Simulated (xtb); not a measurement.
# Run report: C2H4AlFO, geometry relaxation (part 1 of 4)

The run: geometry relaxation of C2H4AlFO. Method and program: GFN2-xTB (xtb 6.7.1).

The geometry comes from this level: PBE0-D4/def2-TZVP.

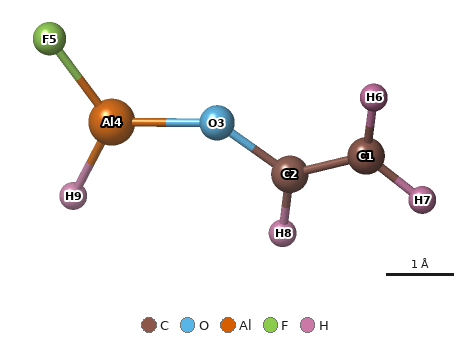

Fig. 1: The starting structure (ball-and-stick view, seen at a tilt; atoms are numbered from 1 in the order of the input). Sticks mark near contacts.

### Input (start.xyz)
```
9

C     -1.56200    -0.36010     1.10390
C     -0.72800    -0.31290     0.07550
O      0.49030     0.25650     0.13960
Al     1.80080     0.51930    -0.88480
F      3.08760     1.30160    -0.23500
H     -1.29770     0.06530     2.06410
H     -2.52770    -0.83220     0.98850
H     -0.99900    -0.74310    -0.88880
H      1.82430     0.05920    -2.38030
```

Launched with:
```bash
xtb start.xyz --gfn2 --uhf 0 --ohess vtight > xtb.out
```

### Output
```
* xtb version 6.7.1
   ID    Z sym.   atoms
    1    6 C      1, 2
    2    8 O      3
    3   13 Al     4
    4    9 F      5
    5    1 H      6-9

           -------------------------------------------------
          |                Calculation Setup                |
           -------------------------------------------------

          program call               : xtb start.xyz --gfn2 --uhf 0 --ohess vtight
          coordinate file            : start.xyz
          omp threads                :                     1

           -------------------------------------------------
          |                 G F N 2 - x T B                 |
           -------------------------------------------------

      * Hamiltonian:
        H0-scaling (s, p, d)           1.850000    2.230000    2.230000
        zeta-weighting                 0.500000
      * Dispersion:
        s8                             2.700000
        a1                             0.520000
        a2                             5.000000
        s9                             5.000000
      * Repulsion:
        kExp                           1.500000    1.000000
        rExp                           1.000000
      * Coulomb:
        alpha                          2.000000
        third order                    shell-resolved
        anisotropic                    true
        a3                             3.000000
        a5                             4.000000
        cn-shift                       1.200000
        cn-exp                         4.000000
        max-rad                        5.000000

          ...................................................
          :                      SETUP                      :
          :.................................................:
          :  # basis functions                  30          :
          :  # atomic orbitals                  29          :
          :  # shells                           15          :
          :  # electrons                        28          :
          :  max. iterations                   250          :
          :  Hamiltonian                  GFN2-xTB          :
          :  restarted?                      false          :
          :  GBSA solvation                  false          :
          :  PC potential                    false          :
          :  electronic temp.          300.0000000     K    :
          :  accuracy                    1.0000000          :
          :  -> integral cutoff          0.2500000E+02      :
          :  -> integral neglect         0.1000000E-07      :
          :  -> SCF convergence          0.1000000E-05 Eh   :
          :  -> wf. convergence          0.1000000E-03 e    :
          :  Broyden damping             0.4000000          :
          :  net charge                          0          :
          :  unpaired electrons                  0          :
          ...................................................

 iter      E             dE          RMSdq      gap      omega  full diag
   1    -16.3774133 -0.163774E+02  0.166E+01    4.18       0.0  T
   2    -16.4373675 -0.599542E-01  0.994E+00    4.04       1.0  T
   3    -16.3833671  0.540004E-01  0.317E+00    4.11       1.0  T
   4    -16.4479151 -0.645480E-01  0.131E+00    3.89       1.0  T
   5    -16.4540572 -0.614216E-02  0.730E-01    4.02       1.0  T
   6    -16.4543160 -0.258738E-03  0.168E-01    3.93       1.0  T
   7    -16.4543208 -0.486194E-05  0.820E-02    3.96       1.0  T
   8    -16.4543251 -0.428573E-05  0.428E-02    3.96       1.0  T
   9    -16.4543264 -0.130854E-05  0.111E-02    3.96       3.0  T
  10    -16.4543265 -0.934331E-07  0.608E-03    3.96       5.5  T
  11    -16.4543266 -0.460680E-07  0.164E-03    3.96      20.3  T
  12    -16.4543266 -0.156544E-08  0.381E-04    3.96      87.4  T
  13    -16.4543266 -0.982325E-11  0.200E-04    3.96     166.9  T

   *** convergence criteria satisfied after 13 iterations ***

         #    Occupation            Energy/Eh            Energy/eV
      -------------------------------------------------------------
         1        2.0000           -0.8075316             -21.9741
       ...           ...                  ...                  ...
         8        2.0000           -0.5137393             -13.9796
         9        2.0000           -0.5093912             -13.8612
        10        2.0000           -0.5071948             -13.8015
        11        2.0000           -0.4740057             -12.8984
        12        2.0000           -0.4548705             -12.3777
        13        2.0000           -0.4396525             -11.9636
        14        2.0000           -0.4026689             -10.9572 (HOMO)
        15                         -0.2570844              -6.9956 (LUMO)
        16                         -0.2106463              -5.7320
        17                         -0.1815352              -4.9398
        18                         -0.1184769              -3.2239
        19                         -0.0748869              -2.0378
       ...                                ...                  ...
        29                          0.9938107              27.0430
      -------------------------------------------------------------
                  HL-Gap            0.1455845 Eh            3.9616 eV
             Fermi-level           -0.3298766 Eh           -8.9764 eV

 SCC (total)                   0 d,  0 h,  0 min,  0.004 sec
 SCC setup                      ...        0 min,  0.000 sec (  1.251%)
 Dispersion                     ...        0 min,  0.000 sec (  0.750%)
 classical contributions        ...        0 min,  0.000 sec (  0.130%)
 integral evaluation            ...        0 min,  0.001 sec ( 13.375%)
 iterations                     ...        0 min,  0.002 sec ( 59.917%)
 molecular gradient             ...        0 min,  0.001 sec ( 22.771%)
 printout                       ...        0 min,  0.000 sec (  1.572%)

         :::::::::::::::::::::::::::::::::::::::::::::::::::::
         ::                     SUMMARY                     ::
         :::::::::::::::::::::::::::::::::::::::::::::::::::::
         :: total energy             -16.305873910858 Eh    ::
         :: gradient norm              0.031650263471 Eh/a0 ::
         :: HOMO-LUMO gap              3.961556380062 eV    ::
         ::.................................................::
         :: SCC energy               -16.454327864668 Eh    ::
         :: -> isotropic ES            0.058154417257 Eh    ::
         :: -> anisotropic ES          0.005087155995 Eh    ::
         :: -> anisotropic XC         -0.000207028593 Eh    ::
         :: -> dispersion             -0.003979353882 Eh    ::
         :: repulsion energy           0.148453953810 Eh    ::
         :: add. restraining           0.000000000000 Eh    ::
         :: total charge               0.000000000000 e     ::
         :::::::::::::::::::::::::::::::::::::::::::::::::::::

      -----------------------------------------------------------
     |                   =====================                   |
     |                        A N C O P T                        |
     |                   =====================                   |
     |               Approximate Normal Coordinate               |
     |                Rational Function Optimizer                |
      -----------------------------------------------------------

          ...................................................
          :                      SETUP                      :
          :.................................................:
          :   optimization level         verytight          :
          :   max. optcycles                   200          :
          :   ANC micro-cycles                  20          :
          :   degrees of freedom                21          :
          :.................................................:
          :   RF solver                   davidson          :
          :   write xtbopt.log                true          :
          :   linear?                        false          :
          :   energy convergence         0.1000000E-06 Eh   :
          :   grad. convergence          0.2000000E-03 Eh/α :
          :   maximum RF displ.          1.0000000          :
          :   Hlow (freq-cutoff)         0.1000000E-01      :
          :   Hmax (freq-cutoff)         5.0000000          :
          :   S6 in model hess.         20.0000000          :
          ...................................................

generating ANC from exact Hessian ...
Using Lindh-Hessian (1995)
 Shifting diagonal of input Hessian by    8.0551578073134247E-003
 Lowest  eigenvalues of input Hessian
    0.000000    0.000000    0.000000    0.000000    0.000000    0.000000
    0.010000    0.016445    0.019320    0.026865    0.037087    0.038260
    0.081007    0.090500    0.101218    0.126233    0.164801    0.192322
 Highest eigenvalues
    0.783540    1.110605    1.329993    1.562406    1.799477    2.144544

........................................................................
.............................. CYCLE    1 ..............................
........................................................................

 iter      E             dE          RMSdq      gap      omega  full diag
   1    -16.4543266 -0.164543E+02  0.869E-05    3.96       0.0  T
   2    -16.4543266 -0.276046E-11  0.403E-05    3.96     827.5  T
   3    -16.4543266  0.252243E-12  0.169E-05    3.96    1978.1  T
     SCC iter.                  ...        0 min,  0.001 sec
     gradient                   ...        0 min,  0.001 sec
 * total energy  :   -16.3058739 Eh     change       -0.4094503E-10 Eh
   gradient norm :     0.0316502 Eh/α   predicted     0.0000000E+00 (-100.00%)
   displ. norm   :     0.1560994 α      lambda       -0.2672465E-02
   maximum displ.:     0.1036489 α      in ANC's #3, #7, #14, ...

........................................................................
.............................. CYCLE    2 ..............................
........................................................................

 iter      E             dE          RMSdq      gap      omega  full diag
   1    -16.4613200 -0.164613E+02  0.587E-01    4.09       0.0  T
   2    -16.4613397 -0.197024E-04  0.400E-01    4.11       1.0  T
   3    -16.4611179  0.221847E-03  0.181E-01    4.08       1.0  T
   4    -16.4613579 -0.240076E-03  0.220E-02    4.09       1.5  T
   5    -16.4613591 -0.111817E-05  0.852E-03    4.09       3.9  T
   6    -16.4613591 -0.411072E-07  0.287E-03    4.09      11.6  T
   7    -16.4613591 -0.104762E-07  0.127E-03    4.09      26.3  T
   8    -16.4613591 -0.220002E-09  0.382E-04    4.09      87.3  T
   9    -16.4613591 -0.296581E-10  0.913E-05    4.09     365.2  T
     SCC iter.                  ...        0 min,  0.001 sec
     gradient                   ...        0 min,  0.001 sec
 * total energy  :   -16.3079247 Eh     change       -0.2050756E-02 Eh
   gradient norm :     0.0185024 Eh/α   predicted    -0.1368794E-02 ( -33.25%)
   displ. norm   :     0.2970026 α      lambda       -0.2354049E-02
   maximum displ.:     0.2519805 α      in ANC's #3, #7, #14, ...

........................................................................
.............................. CYCLE    3 ..............................
........................................................................

 iter      E             dE          RMSdq      gap      omega  full diag
   1    -16.4674046 -0.164674E+02  0.762E-01    4.21       0.0  T
   2    -16.4674439 -0.392916E-04  0.529E-01    4.23       1.0  T
   3    -16.4670715  0.372440E-03  0.232E-01    4.21       1.0  T
   4    -16.4674714 -0.399950E-03  0.358E-02    4.23       1.0  T
   5    -16.4674759 -0.448291E-05  0.107E-02    4.23       3.1  T
   6    -16.4674760 -0.653935E-07  0.332E-03    4.23      10.0  T
   7    -16.4674760 -0.854431E-08  0.148E-03    4.23      22.5  T
   8    -16.4674760 -0.159599E-09  0.511E-04    4.23      65.3  T
   9    -16.4674760 -0.550280E-10  0.132E-04    4.23     253.0  T
     SCC iter.                  ...        0 min,  0.001 sec
     gradient                   ...        0 min,  0.001 sec
 * total energy  :   -16.3095053 Eh     change       -0.1580627E-02 Eh
   gradient norm :     0.0215681 Eh/α   predicted    -0.1280850E-02 ( -18.97%)
   displ. norm   :     0.3618182 α      lambda       -0.1746565E-02
   maximum displ.:     0.3367685 α      in ANC's #3, #7, #9, ...

........................................................................
.............................. CYCLE    4 ..............................
........................................................................

 iter      E             dE          RMSdq      gap      omega  full diag
   1    -16.4683791 -0.164684E+02  0.689E-01    4.22       0.0  T
   2    -16.4684252 -0.460417E-04  0.485E-01    4.25       1.0  T
   3    -16.4682124  0.212772E-03  0.176E-01    4.25       1.0  T
   4    -16.4684249 -0.212457E-03  0.665E-02    4.26       1.0  T
   5    -16.4684460 -0.211377E-04  0.119E-02    4.26       2.8  T
   6    -16.4684460 -0.333158E-07  0.387E-03    4.26       8.6  T
   7    -16.4684460 -0.280492E-08  0.116E-03    4.26      28.9  T
   8    -16.4684460 -0.502549E-09  0.467E-04    4.26      71.4  T
   9    -16.4684460 -0.515072E-10  0.147E-04    4.26     226.5  T
     SCC iter.                  ...        0 min,  0.001 sec
     gradient                   ...        0 min,  0.001 sec
 * total energy  :   -16.3109942 Eh     change       -0.1488917E-02 Eh
   gradient norm :     0.0250168 Eh/α   predicted    -0.9875985E-03 ( -33.67%)
   displ. norm   :     0.6218852 α      lambda       -0.3001424E-02
   maximum displ.:     0.5849545 α      in ANC's #3, #9, #15, ...

........................................................................
.............................. CYCLE    5 ..............................
........................................................................
```

Cost: the xtb run behind this (9 atoms in its input) took 0.22 s (wall time) on one thread of Arm Neoverse V2. The host was shared, so the time is rough.
